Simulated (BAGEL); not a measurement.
**BSiH5Cl− (SMILES [BH3-][SiH2]Cl): HF/6-31G(d) (density fitting with qzvpp-jkfit, spherical functions)**

Aim: the energy change on altering one bond length of BSiH5Cl− at HF/6-31G* (density fitting with qzvpp-jkfit, spherical functions), from 2 runs. 

The calculation is run with BAGEL 1.2.2.

2 further runs of the same task are left out: 1 that didn't finish, 1 set aside as unsound or not needed.

## (1) Starting point

BSiH5Cl− has 8 atoms, charge -1, and is taken as a singlet. SMILES: `[BH3-][SiH2]Cl`. Geometry: relaxed at GFN2-xTB.

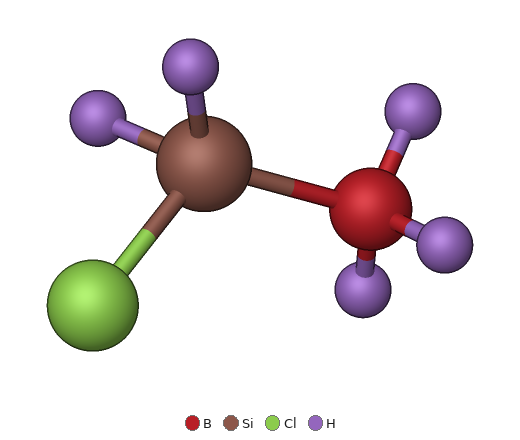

The structure, seen from a chosen angle (boron red, silicon brown, chlorine green, hydrogen purple).

## (2) A single-point energy at HF/6-31G(d) (density fitting with qzvpp-jkfit, spherical functions)

The input, calc.json:

```json
{ "bagel": [

{
  "title": "molecule",
  "basis": "6-31gs.json",
  "df_basis": "qzvpp-jkfit",
  "angstrom": true,
  "geometry": [
    { "atom": "B", "xyz": [    0.867510,    0.762590,    0.000560 ] },
    { "atom": "Si", "xyz": [   -0.677200,   -0.448850,    0.041550 ] },
    { "atom": "Cl", "xyz": [   -0.450770,   -2.482050,   -0.598760 ] },
    { "atom": "H", "xyz": [    1.298070,    0.924190,   -1.126120 ] },
    { "atom": "H", "xyz": [    1.771250,    0.386630,    0.723660 ] },
    { "atom": "H", "xyz": [    0.460270,    1.842490,    0.418370 ] },
    { "atom": "H", "xyz": [   -1.370130,   -0.792710,    1.318910 ] },
    { "atom": "H", "xyz": [   -1.899000,   -0.192280,   -0.778170 ] }
  ]
},
{ "title": "hf", "charge": -1 },
{ "title": "print", "file": "orbitals.molden", "orbitals": true }

]}
```

The basis set 6-31G* is read from a file made from the Basis Set Exchange's data (not shown).

Launch:

```bash
$ BAGEL_NUM_THREADS=1 BAGEL calc.json > calc.out
```

Log:

```text
* using 1 threads per process

  ===============================================================
  ===============================================================

  *** Geometry ***

  { "atom" : "B", "xyz" : [      1.639356,      1.441086,      0.001058 ] },
  { "atom" : "Si", "xyz" : [     -1.279723,     -0.848204,      0.078518 ] },
  { "atom" : "Cl", "xyz" : [     -0.851832,     -4.690395,     -1.131492 ] },
  { "atom" : "H", "xyz" : [      2.452997,      1.746466,     -2.128058 ] },
  { "atom" : "H", "xyz" : [      3.347177,      0.730625,      1.367519 ] },
  { "atom" : "H", "xyz" : [      0.869784,      3.481801,      0.790605 ] },
  { "atom" : "H", "xyz" : [     -2.589170,     -1.498005,      2.492379 ] },
  { "atom" : "H", "xyz" : [     -3.588590,     -0.363357,     -1.470528 ] },

  Number of auxiliary basis functions:      421

  Since a DF basis is specified, we compute 2- and 3-index integrals:
    o Being stored without compression. Storage requirement is 0.012 GB

  Number of basis functions:       60
  Number of electrons      :       41

    * METHOD: MOLECULE                             0.15

  *** RHF ***

  === Nuclear Repulsion ===
   132.0496755985

      * DIIS with orbital gradients will be used.

  === RHF iteration (6-31gs.json) ===
      0       -775.95538569          0.01324646           0.04
      1       -776.03131793          0.00395566           0.04
      2       -776.03884402          0.00097148           0.04
      3       -776.03940668          0.00010281           0.04
      4       -776.03941388          0.00002566           0.04
      5       -776.03941429          0.00000581           0.04
      6       -776.03941432          0.00000119           0.04
      7       -776.03941432          0.00000024           0.04
      8       -776.03941432          0.00000006           0.04
      9       -776.03941432          0.00000002           0.04
     10       -776.03941432          0.00000000           0.04
    * SCF iteration converged.

    * Permanent dipole moment:
           (    1.079261,     1.198708,     0.072624) a.u.

    * METHOD: HF                                   0.52

    * METHOD: PRINT                                0.01

  ===============================================================
```

It took 0.85 s on 1 thread of Arm Neoverse V2, shared host.

## (3) The distorted shape, same level

The input, input.json:

```json
{ "bagel" : [

{
  "title" : "molecule",
  "basis" : "6-31gs.json",
  "df_basis" : "qzvpp-jkfit",
  "angstrom" : true,
  "geometry" : [
    { "atom" : "B", "xyz" : [       2.721134,       2.216296,      -0.048627 ] },
    { "atom" : "Si", "xyz" : [      -0.677200,      -0.448850,       0.041550 ] },
    { "atom" : "Cl", "xyz" : [      -0.450770,      -2.482050,      -0.598760 ] },
    { "atom" : "H", "xyz" : [       3.151694,       2.377896,      -1.175307 ] },
    { "atom" : "H", "xyz" : [       3.624874,       1.840336,       0.674473 ] },
    { "atom" : "H", "xyz" : [       2.313894,       3.296196,       0.369183 ] },
    { "atom" : "H", "xyz" : [      -1.370130,      -0.792710,       1.318910 ] },
    { "atom" : "H", "xyz" : [      -1.899000,      -0.192280,      -0.778170 ] }
  ]
},

{
  "title" : "hf",
  "charge" : -1
},

{
  "title" : "print",
  "file" : "orbitals.molden",
  "orbitals" : true
}

]}
```

The basis set 6-31G* is read from a file made from the Basis Set Exchange's data (not shown).

Launch:

```bash
$ BAGEL_NUM_THREADS=1 BAGEL input.json > input.out
```

Log:

```text
* using 1 threads per process

  ===============================================================
  ===============================================================

  *** Geometry ***

  { "atom" : "B", "xyz" : [      5.142198,      4.188192,     -0.091892 ] },
  { "atom" : "Si", "xyz" : [     -1.279723,     -0.848204,      0.078518 ] },
  { "atom" : "Cl", "xyz" : [     -0.851832,     -4.690395,     -1.131492 ] },
  { "atom" : "H", "xyz" : [      5.955838,      4.493572,     -2.221008 ] },
  { "atom" : "H", "xyz" : [      6.850019,      3.477731,      1.274569 ] },
  { "atom" : "H", "xyz" : [      4.372626,      6.228908,      0.697655 ] },
  { "atom" : "H", "xyz" : [     -2.589170,     -1.498005,      2.492379 ] },
  { "atom" : "H", "xyz" : [     -3.588590,     -0.363357,     -1.470528 ] },

  Number of auxiliary basis functions:      421

  Since a DF basis is specified, we compute 2- and 3-index integrals:
    o Being stored without compression. Storage requirement is 0.012 GB

  Number of basis functions:       60
  Number of electrons      :       41

    * METHOD: MOLECULE                             0.15

  *** RHF ***

  === Nuclear Repulsion ===
   109.7764355199

      * DIIS with orbital gradients will be used.

  === RHF iteration (6-31gs.json) ===
      0       -775.88135248          0.00986433           0.04
      1       -775.93819433          0.00300848           0.04
      2       -775.94468705          0.00100163           0.04
      3       -775.94564548          0.00017219           0.04
      4       -775.94569128          0.00005628           0.04
      5       -775.94569651          0.00001590           0.04
      6       -775.94569692          0.00000516           0.04
      7       -775.94569696          0.00000085           0.04
      8       -775.94569696          0.00000031           0.04
      9       -775.94569696          0.00000011           0.04
     10       -775.94569696          0.00000004           0.04
     11       -775.94569696          0.00000001           0.04
     12       -775.94569696          0.00000000           0.04
    * SCF iteration converged.

    * Permanent dipole moment:
           (   -0.231246,     0.045225,     0.070549) a.u.

    * METHOD: HF                                   0.59

    * METHOD: PRINT                                0.01

  ===============================================================
```

Wall time 0.9 s (1 thread of Arm Neoverse V2, shared host).

## (4) What came out

Level: HF/6-31G* (density fitting with qzvpp-jkfit, spherical functions).

```
                                                              quantity          value
                                             first shape: total energy  -776.03941 Eh
                                              first shape: HOMO energy       -5.19 eV
                                              first shape: LUMO energy        8.40 eV
    first shape: HOMO–LUMO gap (to an unbound level, set by the basis)       13.59 eV
                                         distorted shape: total energy  -775.94570 Eh
                                          distorted shape: HOMO energy       -2.58 eV
                                          distorted shape: LUMO energy        5.22 eV
distorted shape: HOMO–LUMO gap (to an unbound level, set by the basis)        7.81 eV
    energy change with the B1–Si2 bond stretched from 1.964 to 4.320 Å       2.550 eV
```

What this shows: With the B1–Si2 bond stretched from 1.964 to 4.320 Å the energy rises by 2.55 eV (246 kJ/mol). The first shape isn't relaxed at this level, so the change isn't measured from a minimum.
